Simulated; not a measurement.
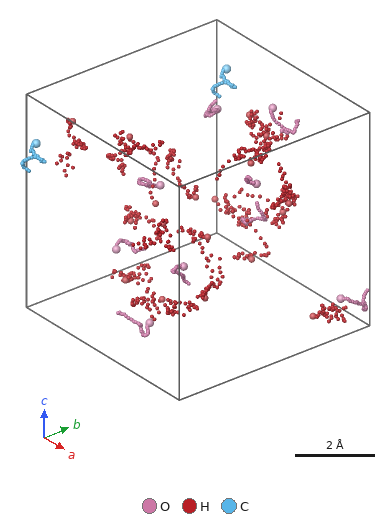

First-principles dynamics of a periodic cell with 8 H2O + 1 H2CO at 1.201 g/cm³, 150 fs long. Dots mark each atom's position at evenly spaced times, in the colour of its element; spheres stand at the starting positions. Seen from a free direction in the simulation cell.

Level of theory: DFT PBE-D3(BJ), scalar-relativistic, plane waves, PAW. Set-up: plane-wave cutoff 420 eV; k-point mesh 1 × 1 × 1; Fermi-Dirac smearing 0.05 eV; Langevin thermostat (NVT); set temperature 1000 K; time step 0.5 fs; friction 0.02 per fs.

Question: What do the traces tell about the motion?

Answer: In the second half of the run the atoms are, in the root-mean-square, this far from where they began (common drift taken out): H 0.91 Å, C 0.60 Å, O 0.57 Å. The heavy atoms stay within a fraction of a molecule's size of their starting places; so short a run doesn't tell a liquid from a solid. The mean temperature in the second half is 1050 K (standard deviation 161 K). The potential energy still changes at the end, so equilibrium isn't shown. The potential energy in the second half lies on average 117 meV per atom above the first frame.

Limits of the set-up: the periodic images lie only 6.2 Å apart, so the values are limited by the cell's size.

Run time: the PBE-D3(BJ) dynamics run behind this (28 atoms in its input) took 5.5 min on one thread of Intel Xeon Platinum 8488C (Sapphire Rapids), with a peak memory of 0.42 GiB. Launch command: `dft run input.yaml --threads 1 --pin off --max-ram 3072MiB --backend cpu --events-out ev --progress --plain --runs-dir out`. The host was shared, so the time is rough. The program was a development build.
